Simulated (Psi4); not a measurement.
**Single-point calculation of CS (charge +1)**

The run: single-point calculation of CS (carbon monosulfide), charge +1, multiplicity 2. Method and program: MP2/cc-pVTZ, UHF (Psi4 1.11).

The run did not end well. The geometry is that of the parent species in another charge or spin state.

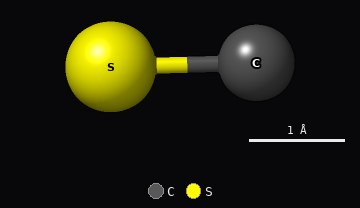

Fig. 1: The structure (ball-and-stick view, seen at an oblique angle). Bond lengths as drawn: C–S 1.53 Å.

**What the run reported**

```tsv
quantity	value
outcome	not converged
hardware	1 thread of Intel Xeon (Granite Rapids), 128 GiB of memory available, shared host
wall time	5.4 s
peak memory	0.42 GiB
```

The run did not converge: “psi4.driver.p4util.exceptions.SCFConvergenceError: Could not converge SCF iterations in 200 iterations.” Its last values are not results.

**Input file (calc.py)**
```python
import psi4

psi4.set_memory('1600 MB')
psi4.set_num_threads(1)
psi4.core.set_output_file('psi4.out', False)

molecule = psi4.geometry("""
1 2
C      0.000000     0.000000     0.000000
S      0.000000     0.000000     1.534941
symmetry c1
no_reorient
no_com
""")

psi4.set_options({
    'reference': 'uhf',
    'puream': True,
    'e_convergence': 1e-09,
    'd_convergence': 1e-08,
    'scf_type': 'pk',
    'num_frozen_docc': 6,
    'mp2_type': 'conv',
    'maxiter': 200,
})

e, wfn = psi4.energy('mp2/cc-pVTZ', return_wfn=True)
print('E =', round(e, 9))
```

Run as:
```bash
python calc.py
```

**The program's output**
```
=> Loading Basis Set <=

    Name: CC-PVTZ
    Role: ORBITAL
    Keyword: BASIS

         ---------------------------------------------------------
                                   SCF
                              UHF Reference
                        1 Threads,   1525 MiB Core
         ---------------------------------------------------------

  ==> Geometry <==

    Molecular point group: c1
    Full point group: C_inf_v

    Geometry (in Angstrom), charge = 1, multiplicity = 2:

       Center              X                  Y                   Z               Mass
    ------------   -----------------  -----------------  -----------------  -----------------
         C            0.000000000000     0.000000000000     0.000000000000    12.000000000000
         S            0.000000000000     0.000000000000     1.534941000000    31.972071174400

  Running in c1 symmetry.

  Rotational constants: A = ************  B =      0.22379  C =      0.22379 [cm^-1]
  Rotational constants: A = ************  B =   6709.08130  C =   6709.08130 [MHz]
  Nuclear repulsion =   33.096394079199136

  Charge       = 1
  Multiplicity = 2
  Electrons    = 21
  Nalpha       = 11
  Nbeta        = 10

  ==> Algorithm <==

  SCF Algorithm Type is PK.
  DIIS enabled.
  MOM disabled.
  Fractional occupation disabled.
  Guess Type is SAD.
  Energy threshold   = 1.00e-09
  Density threshold  = 1.00e-08
  Integral threshold = 1.00e-12

  ==> Primary Basis <==

  Basis Set: CC-PVTZ
    Blend: CC-PVTZ
    Number of shells: 22
    Number of basis functions: 64
    Number of Cartesian functions: 74
    Spherical Harmonics?: true
    Max angular momentum: 3

  ==> Integral Setup <==

  Using in-core PK algorithm.
   Calculation information:
      Number of atoms:                   2
      Number of AO shells:              22
      Number of primitives:             86
      Number of atomic orbitals:        74
      Number of basis functions:        64

      Integral cutoff                 1.00e-12
      Number of threads:                 1

  Performing in-core PK
  Using 4328480 doubles for integral storage.
  We computed 32131 shell quartets total.
  Whereas there are 32131 unique shell quartets.

  ==> DiskJK: Disk-Based J/K Matrices <==

    J tasked:                  Yes
    K tasked:                  Yes
    wK tasked:                  No
    Memory [MiB]:             1144
    Schwarz Cutoff:          1E-12

  Minimum eigenvalue in the overlap matrix is 1.7079647828E-03.
  Reciprocal condition number of the overlap matrix is 4.3201613699E-04.
    Using symmetric orthogonalization.

  ==> Pre-Iterations <==

  SCF Guess: Superposition of Atomic Densities via on-the-fly atomic UHF (no occupation information).

   -------------------------
    Irrep   Nso     Nmo
   -------------------------
     A         64      64
   -------------------------
    Total      64      64
   -------------------------

  ==> Iterations <==

                        Total Energy        Delta E     RMS |[F,P]|

   @UHF iter SAD:  -434.69225938829317   -4.34692e+02   0.00000e+00
   @UHF iter   1:  -434.90444497481133   -2.12186e-01   3.91019e-03 DIIS/ADIIS
   @UHF iter   2:  -434.94430238732787   -3.98574e-02   2.43224e-03 DIIS/ADIIS
   @UHF iter   3:  -434.95810346622505   -1.38011e-02   1.13538e-03 DIIS/ADIIS
   @UHF iter   4:  -434.96285788448995   -4.75442e-03   4.00762e-04 DIIS/ADIIS
   @UHF iter   5:  -434.96486224435415   -2.00436e-03   3.77996e-04 DIIS/ADIIS
   @UHF iter   6:  -434.96636489929358   -1.50265e-03   3.91761e-04 DIIS/ADIIS
   @UHF iter   7:  -434.95849725447039    7.86764e-03   2.96091e-04 DIIS/ADIIS
   @UHF iter   8:  -434.95197476466342    6.52249e-03   3.63508e-04 DIIS/ADIIS
   @UHF iter   9:  -434.95209033924317   -1.15575e-04   3.66225e-04 DIIS/ADIIS
[... 181 lines of further cycles ...]
   @UHF iter 191:  -434.95011351060418    2.96892e-03   2.64128e-04 DIIS/ADIIS
   @UHF iter 192:  -434.94841064020659    1.70287e-03   3.38456e-04 DIIS/ADIIS
   @UHF iter 193:  -434.95061084920695   -2.20021e-03   2.54533e-04 DIIS/ADIIS
   @UHF iter 194:  -434.95091090824712   -3.00059e-04   2.53882e-04 DIIS/ADIIS
   @UHF iter 195:  -434.95088681837370    2.40899e-05   2.48011e-04 DIIS/ADIIS
   @UHF iter 196:  -434.95087096385021    1.58545e-05   2.49082e-04 DIIS/ADIIS
   @UHF iter 197:  -434.95018896938404    6.81994e-04   2.69524e-04 DIIS/ADIIS
   @UHF iter 198:  -434.95014050013322    4.84693e-05   2.79751e-04 DIIS/ADIIS
   @UHF iter 199:  -434.95016828175335   -2.77816e-05   2.67205e-04 DIIS/ADIIS
   @UHF iter 200:  -434.95351613230071   -3.34785e-03   2.58068e-04 DIIS/ADIIS

PsiException: Could not converge SCF iterations in 200 iterations.

  Failed to converge.
```

**Standard output**
```
Traceback (most recent call last):
  [frames left out]
psi4.driver.p4util.exceptions.SCFConvergenceError: Could not converge SCF iterations in 200 iterations.
```
